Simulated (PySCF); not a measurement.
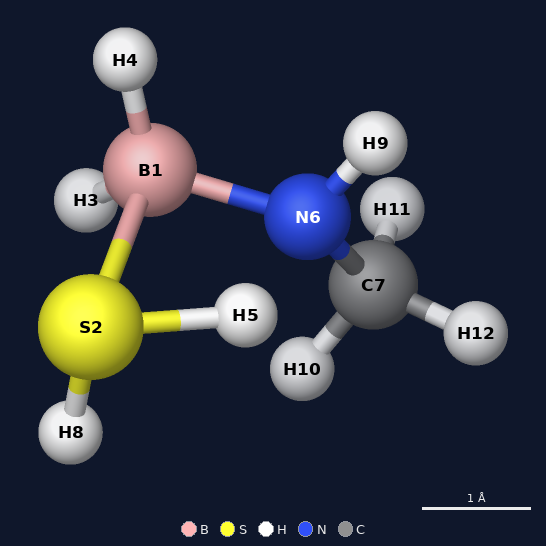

Figure made from data computed with PySCF.

Numbered structure. Geometry: start.

How are the neighbours of atom 2 arranged?

Answer. S2 has 3 neighbours (B1 at 2.13, H5 at 1.49, H8 at 1.33 Å); the arrangement is trigonal pyramidal.

Describe the coordination of atom 7.

Answer. C7 has 4 neighbours (N6 at 1.45, H10 at 1.09, H11 at 1.10, H12 at 1.09 Å); the arrangement is tetrahedral.

What is the dihedral angle S2–B1–N6–C7?

Answer. 113° in size, that is anticlinal.

Time and hardware: the PBE0-D4/def2-SVP run behind this (12 atoms in its input) needed 2.4 min of wall time on 4 threads of Arm Neoverse V2. The host was shared with other jobs, which can slow a run.
